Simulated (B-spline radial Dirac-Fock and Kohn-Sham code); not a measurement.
Neutral francium. The calculation used Dirac partial waves in the static Dirac–Fock field with Furness–McCarthy exchange, no polarisation or absorption (a B-spline radial atomic code).

Before looking at the plot, say what to expect. Its caption: Differential cross section for elastic electron scattering against angle at 3.00 keV, computed at the marked angles.

At 3.00 keV the cross section is 606 bohr²/sr at 0°, 0.044 at 90° and 0.34 at 180°, with minima near 80° and 130°; the integral is 8.13 bohr².

The result:

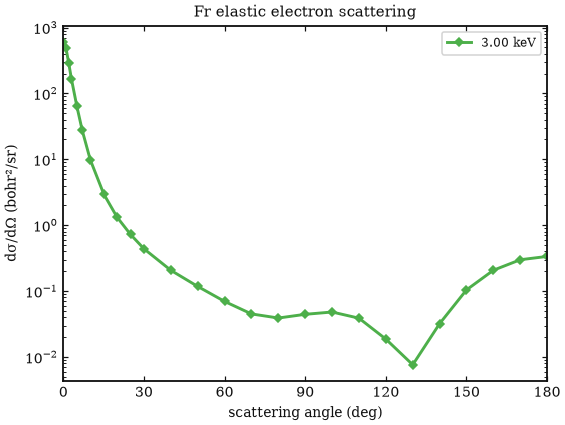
